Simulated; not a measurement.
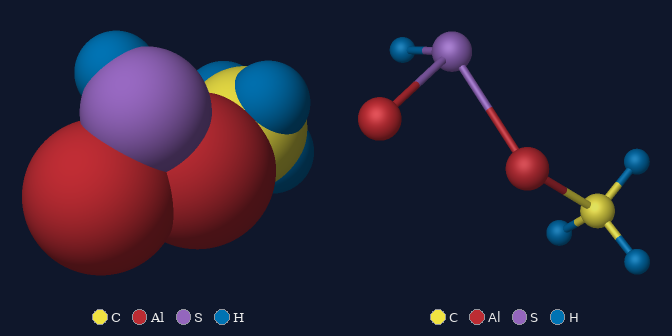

The same structure drawn twice, from different directions.

The geometry was computed by an optimisation with PBE0-D4/def2-TZVP. No frequency run is at hand to confirm it as a minimum.

What does the picture show?

It has 8 atoms: 1 carbon, 4 hydrogen, 2 aluminium and 1 sulfur (CH₄Al₂S). The point group is C1. Coordination: 1 C tetrahedral; 1 Al bent; 1 S trigonal pyramidal.

The parts below concern this one geometry. Atoms keep their numbers from picture to picture.

Electronic properties

No frequency run is at hand to confirm it as a minimum. Level of theory: RKS PBE0-D4/def2-TZVPP.

Predict the main results.

- HOMO energy (Kohn–Sham orbital): −5.18 eV
- LUMO energy (Kohn–Sham orbital): −2.39 eV
- HOMO–LUMO gap: 2.79 eV
- dispersion correction: −16.3 kJ/mol

Charges

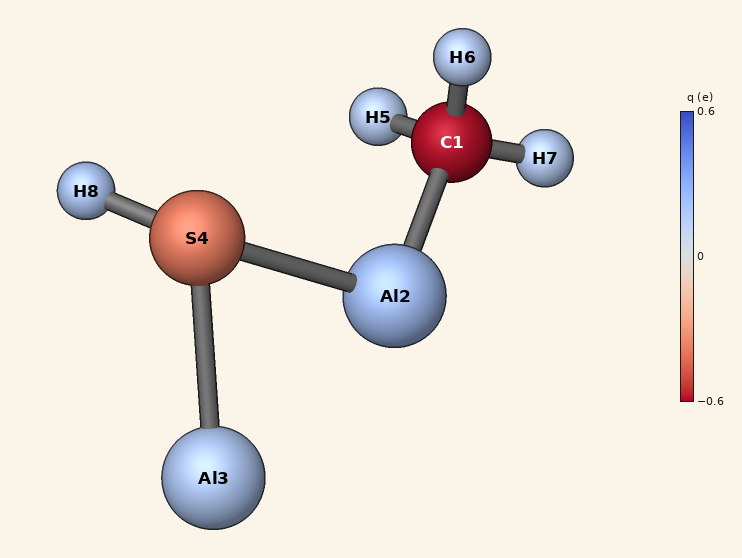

Atoms are coloured by their Mulliken charges. No frequency run is at hand to confirm it as a minimum. Level of theory: RKS PBE0-D4/def2-TZVP.

List the Mulliken charges.

```json
{"atom": "C1", "value (e)": "−0.58"}
{"atom": "Al2", "value (e)": "0.20"}
{"atom": "Al3", "value (e)": "0.16"}
{"atom": "S4", "value (e)": "−0.37"}
{"atom": "H5", "value (e)": "0.14"}
{"atom": "H6", "value (e)": "0.14"}
{"atom": "H7", "value (e)": "0.14"}
{"atom": "H8", "value (e)": "0.17"}
```

Dipole moment

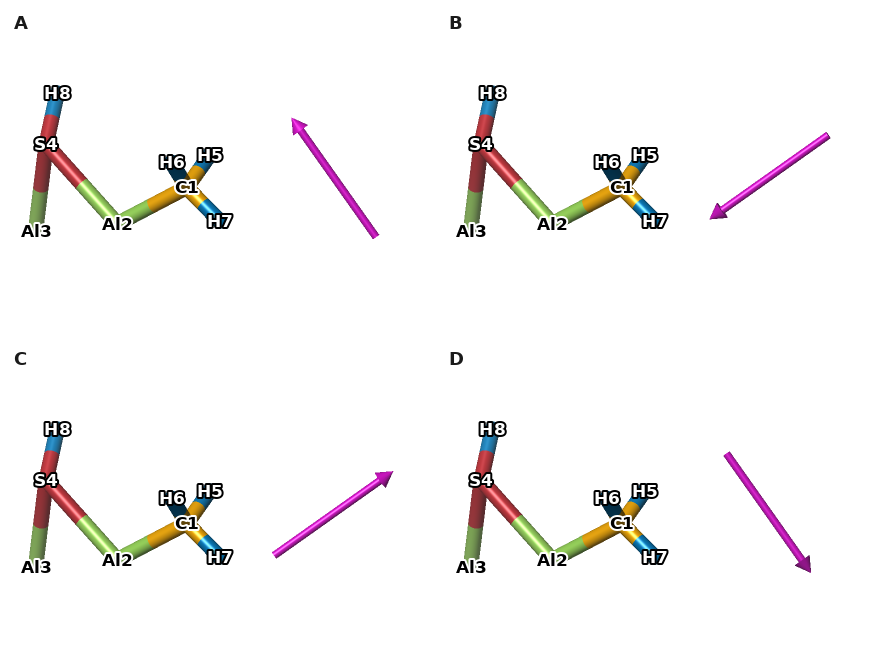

The same molecule four times, each with an arrow. No frequency run is at hand to confirm it as a minimum. Method: RKS PBE0-D4/def2-TZVP.

Which arrow points along the dipole moment, from the negative to the positive end?

C. The dipole moment is 1.27 D; it points from the side of Al3 to the side of H5 (the outermost atoms at the two ends).

Mulliken values depend strongly on the basis set and can even reverse the polarity of a bond.

Wall times with 8 atoms in the input: PBE0-D4/def2-TZVPP, 4.6 s; PBE0-D4/def2-TZVP, 76 s. They ran on 2 threads of Arm Neoverse V1. Launch command: `dft run in.yaml --threads 2 --pin off --events-out ev --progress --plain --max-ram 4352MiB`. This isn't a like-for-like benchmark. The hosts were shared, and the program was a development build.
